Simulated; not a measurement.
# Series on twisted h-SiC/h-AlN monolayer on bilayer, by twist angle

How do forces, levels, charges and cost change with the twist angle, which sets the moiré cell and the mix of stacking registries?

Computed with an electronic-structure code: Kohn-Sham DFT, PBEsol, PAW (set soft_2). Every run is a single point, with the atoms held where the recipe put them (cutoff of the plane-wave runs 420 eV, gaussian smearing of 0.025 eV).

First member: h-SiC (a = 3.1 Å) under h-AlN (a = 3.13 Å), monolayer on bilayer, commensurate cell of 31 unit cells a layer, twist 17.90 deg, both strained to the mean lattice constant; facing planes 3.19, 3.39 Å apart; 12 Å of vacuum; layers as built, displaced by a Gaussian of 0.01 Å.

Last member: h-SiC (a = 3.1 Å) under h-AlN (a = 3.13 Å), monolayer on bilayer, commensurate cell of 61 unit cells a layer, twist 52.66 deg, both strained to the mean lattice constant; facing planes 3.19, 3.39 Å apart; 12 Å of vacuum; layers as built, displaced by a Gaussian of 0.01 Å.

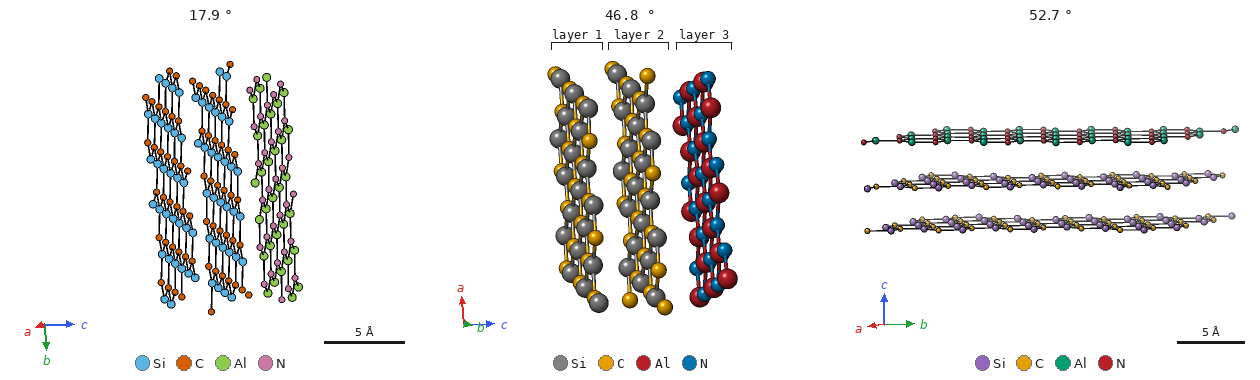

Three members of the series, labelled by twist angle. Bonds to atoms that aren't drawn are left out. Some periodic images of atoms are drawn too. Drawn is a slice 12 Å thick, seen along the normal of the bc plane.

The members:

| twist angle (°) | reduced formula | atoms | valence electrons | k-mesh | basis |
| --- | --- | --- | --- | --- | --- |
| 17.90 | AlSi2C2N | 186 | 744 | 1×1×1 | plane waves |
| 27.80 | AlSi2C2N | 78 | 312 | 1×1×1 | plane waves |
| 38.21 | AlSi2C2N | 42 | 168 | 2×2×1 | plane waves |
| 46.83 | AlSi2C2N | 114 | 456 | 1×1×1 | plane waves |
| 50.57 | AlSi2C2N | 222 | 888 | 1×1×1 | plane waves |
| 52.66 | AlSi2C2N | 366 | 1464 | 1×1×1 | support functions |

The input of the first member, without its atom lines; other members have their own cell and atoms, and may differ in mesh, basis and outputs:

```yaml
crystal:
  lattice:
    - [17.3436, 0.0, 0.0]
    - [-8.6718, 15.02, 0.0]
    - [0.0, 0.0, 18.58]
  atoms:
    [... 186 lines ...]
kpoints:
  mp_grid: { grid: [1, 1, 1] }
hamiltonian:
  xc: pbesol
scf:
  occupations: { method: gaussian, width: 0.025 }
output:
  forces: true
  populations: intrinsic
  dos:
    method: { smearing: { sigma: 0.15 } }
    de: 0.1
    projected:
      site_lists:
        Al: [Al]
        C: [C]
        "N": ["N"]
        Si: [Si]
        layer_1: [0, 1, 2, 3, 4, 5, 6, 7, 8, 9, 10, 11, 12, 13, 14, 15, 16, 17, 18, 19, 20, 21, 22, 23, 24, 25, 26, 27, 28, 29, 30, 31, 32, 33, 34, 35, 36, 37, 38, 39, 40, 41, 42, 43, 44, 45, 46, 47, 48, 49, 50, 51, 52, 53, 54, 55, 56, 57, 58, 59, 60, 61]
        layer_2: [62, 63, 64, 65, 66, 67, 68, 69, 70, 71, 72, 73, 74, 75, 76, 77, 78, 79, 80, 81, 82, 83, 84, 85, 86, 87, 88, 89, 90, 91, 92, 93, 94, 95, 96, 97, 98, 99, 100, 101, 102, 103, 104, 105, 106, 107, 108, 109, 110, 111, 112, 113, 114, 115, 116, 117, 118, 119, 120, 121, 122, 123]
        layer_3: [124, 125, 126, 127, 128, 129, 130, 131, 132, 133, 134, 135, 136, 137, 138, 139, 140, 141, 142, 143, 144, 145, 146, 147, 148, 149, 150, 151, 152, 153, 154, 155, 156, 157, 158, 159, 160, 161, 162, 163, 164, 165, 166, 167, 168, 169, 170, 171, 172, 173, 174, 175, 176, 177, 178, 179, 180, 181, 182, 183, 184, 185]
  eigenvalues: true
  write_density: true
  write_potential: true
  volumetric_format: npy
```

Predict the trends along the series.

Results; charges are mean intrinsic-atomic-orbital charges in e:

| twist angle (°) | r.m.s. force (eV/Å) | gap (eV) | q(Al) | q(C) | q(N) |
| --- | --- | --- | --- | --- | --- |
| 17.90 | 0.317 | 1.94 | +1.11 | -1.04 | -1.13 |
| 27.80 | 0.320 | 2.05 | +1.12 | -1.04 | -1.14 |
| 38.21 | 0.295 | 1.83 | +1.12 | -1.04 | -1.13 |
| 46.83 | 0.323 | 2.32 | +1.11 | -1.04 | -1.13 |
| 50.57 | 0.314 | 2.00 | +1.12 | -1.04 | -1.13 |
| 52.66 | 0.326 | 1.82 | - | - | - |

The gap is that between the highest filled and lowest empty Kohn-Sham level on the run's k-points; surface or edge levels can set it, and semilocal functionals tend to put gaps under measured ones.

Bonds in each cell, which the recipe sets and DFT didn't move; cutoffs follow each cell's own g(r) within set bounds (mean length in Å, and neighbours of the second kind about the first):

| twist angle (°) | C-Si length | C-Si count | Al-N length | Al-N count |
| --- | --- | --- | --- | --- |
| 17.90 | 1.799 | 3.00 | 1.799 | 3.00 |
| 27.80 | 1.799 | 3.00 | 1.799 | 3.00 |
| 38.21 | 1.799 | 3.00 | 1.799 | 3.00 |
| 46.83 | 1.799 | 3.00 | 1.799 | 3.00 |
| 50.57 | 1.799 | 3.00 | 1.799 | 3.00 |
| 52.66 | 1.799 | 3.00 | 1.799 | 3.00 |

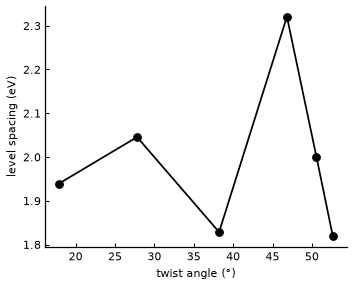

Results against twist angle.

Cost on 8 threads of Arm Neoverse V1, shared host:

| twist angle (°) | atoms | basis | k-mesh | SCF cycles | time | host memory (GiB) | Δ force from the first basis (meV/Å) |
| --- | --- | --- | --- | --- | --- | --- | --- |
| 17.90 | 186 | plane waves | 1×1×1 | 9 | 91 s | 6.8 | - |
| 17.90 | 186 | support functions | 1×1×1 | 14 | 2.8 min | 8.0 | 0.23 |
| 27.80 | 78 | plane waves | 1×1×1 | 9 | 13 s | 2.0 | - |
| 27.80 | 78 | support functions | 1×1×1 | 14 | 59 s | 3.8 | 0.20 |
| 38.21 | 42 | plane waves | 2×2×1 | 9 | 11 s | 3.1 | - |
| 38.21 | 42 | support functions | 2×2×1 | 14 | 53 s | 2.7 | 0.22 |
| 46.83 | 114 | plane waves | 1×1×1 | 9 | 26 s | 3.3 | - |
| 46.83 | 114 | support functions | 1×1×1 | 14 | 1.9 min | 5.7 | 0.23 |
| 50.57 | 222 | plane waves | 1×1×1 | 9 | 2.4 min | 8.7 | - |
| 50.57 | 222 | support functions | 1×1×1 | 14 | 3.2 min | 7.9 | 0.30 |
| 52.66 | 366 | support functions | 1×1×1 | 19 | 7.4 min | 12 | - |

Times include the outputs that each run asked for, on hosts shared with other jobs.

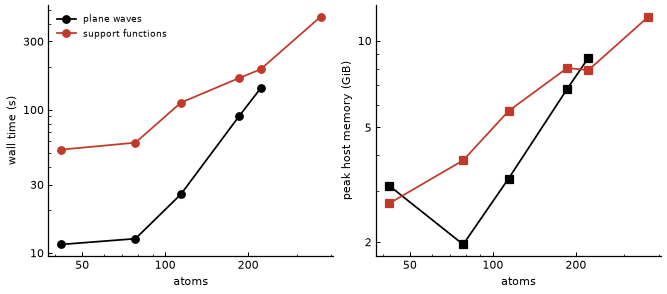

Wall time and memory against the number of atoms.

**Reading.** The gap is lowest at 52.7° (1.82 eV) and highest at 46.8° (2.32 eV), with no steady trend; each angle folds other k-points onto its coarse mesh, so sampling can make such differences. Support functions take 1.4 to 4.7 times the wall time of plane waves (the times hold unlike extra outputs; shared hosts, so rough).

Caveats: Beside vacuum, support functions can miss their usual error bounds without a warning. Slabs that bear a dipole have periodic images along the normal, so a spurious field crosses the vacuum. The random displacements of the recipe add to the forces of every member.

[Logs are printed without paths, hosts, clocks, repeated set-up lines and the standing remarks that a program may print on its own settings, such as how far it seeks lower states.]

[Hosts, paths, dates, database ids (printed as entryN), source tags and the programs' standing remarks are cut or masked in the printed files.]
